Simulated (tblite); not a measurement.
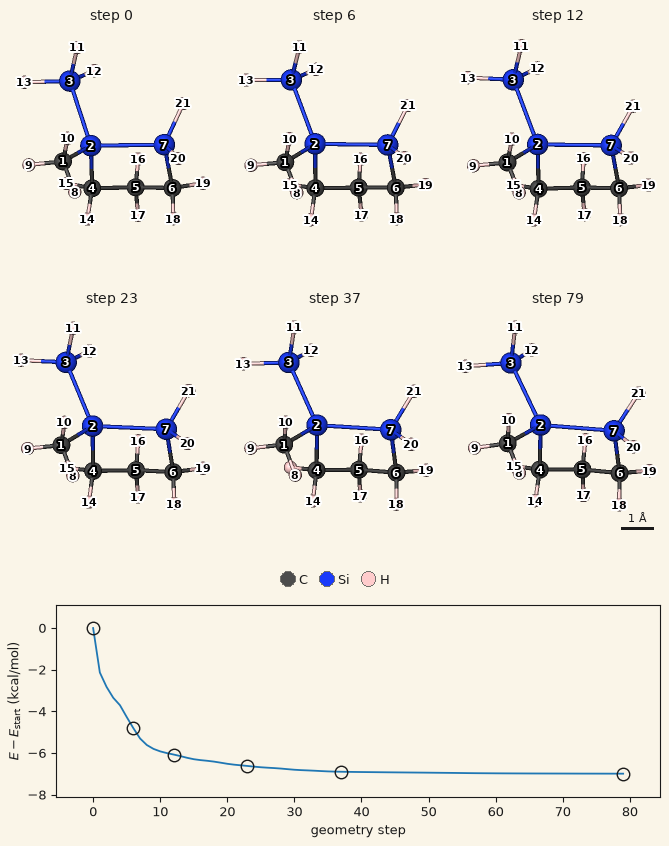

Frames of a relaxation of C4H14Si3, marked on the history of the run. A ball-and-stick model, seen from a free direction.

These are results of tblite 0.8.0, GFN2-xTB geometry optimisation, gas phase, not measurements. 

What happens along the run?

Answer. After 79 geometry steps the energy has fallen by 6.99 kcal/mol. The atom that moves furthest after the best rigid fit is H21 (0.37 Å). Largest moves by element: H 0.37 Å, Si 0.17 Å, C 0.08 Å. Some distances before and after: C1–Si2 1.829 → 1.916 Å, Si2–Si3 2.288 → 2.332 Å, Si2–C4 1.896 → 1.932 Å, Si3–H12 1.492 → 1.466 Å. Among the angles between lasting bonds that change: Si3–Si2–Si7 108.4° → 120.3°, Si2–Si7–H20 113.2° → 122.5°, H20–Si7–H21 113.4° → 106.1°. The run took 1.3 s on 1 thread of Arm Neoverse N1 (shared host). From step 0 to 6: H20 moves most (0.10 Å), energy −4.81 kcal/mol. From step 6 to 12: H20 moves most (0.11 Å), energy −1.26 kcal/mol. From step 12 to 23: H20 moves most (0.12 Å), energy −0.55 kcal/mol. From step 23 to 37: H13 moves most (0.12 Å), energy −0.28 kcal/mol. From step 37 to 79: H8 moves most (0.09 Å), energy −0.09 kcal/mol.

```json
{"step": "0", "E − E(0), kcal/mol": "0.00"}
{"step": "1", "E − E(0), kcal/mol": "-2.13"}
{"step": "2", "E − E(0), kcal/mol": "-2.82"}
{"step": "3", "E − E(0), kcal/mol": "-3.35"}
{"step": "4", "E − E(0), kcal/mol": "-3.70"}
{"step": "5", "E − E(0), kcal/mol": "-4.27"}
{"step": "6", "E − E(0), kcal/mol": "-4.81"}
{"step": "7", "E − E(0), kcal/mol": "-5.30"}
{"step": "8", "E − E(0), kcal/mol": "-5.61"}
{"step": "9", "E − E(0), kcal/mol": "-5.80"}
{"step": "10", "E − E(0), kcal/mol": "-5.92"}
{"step": "14", "E − E(0), kcal/mol": "-6.23"}
{"step": "17", "E − E(0), kcal/mol": "-6.37"}
{"step": "21", "E − E(0), kcal/mol": "-6.56"}
{"step": "25", "E − E(0), kcal/mol": "-6.68"}
{"step": "28", "E − E(0), kcal/mol": "-6.74"}
{"step": "32", "E − E(0), kcal/mol": "-6.83"}
{"step": "35", "E − E(0), kcal/mol": "-6.88"}
{"step": "39", "E − E(0), kcal/mol": "-6.91"}
{"step": "43", "E − E(0), kcal/mol": "-6.92"}
{"step": "46", "E − E(0), kcal/mol": "-6.93"}
{"step": "50", "E − E(0), kcal/mol": "-6.94"}
{"step": "54", "E − E(0), kcal/mol": "-6.95"}
{"step": "57", "E − E(0), kcal/mol": "-6.96"}
{"step": "61", "E − E(0), kcal/mol": "-6.97"}
{"step": "64", "E − E(0), kcal/mol": "-6.98"}
{"step": "68", "E − E(0), kcal/mol": "-6.98"}
{"step": "72", "E − E(0), kcal/mol": "-6.98"}
{"step": "75", "E − E(0), kcal/mol": "-6.99"}
{"step": "79", "E − E(0), kcal/mol": "-6.99"}
```
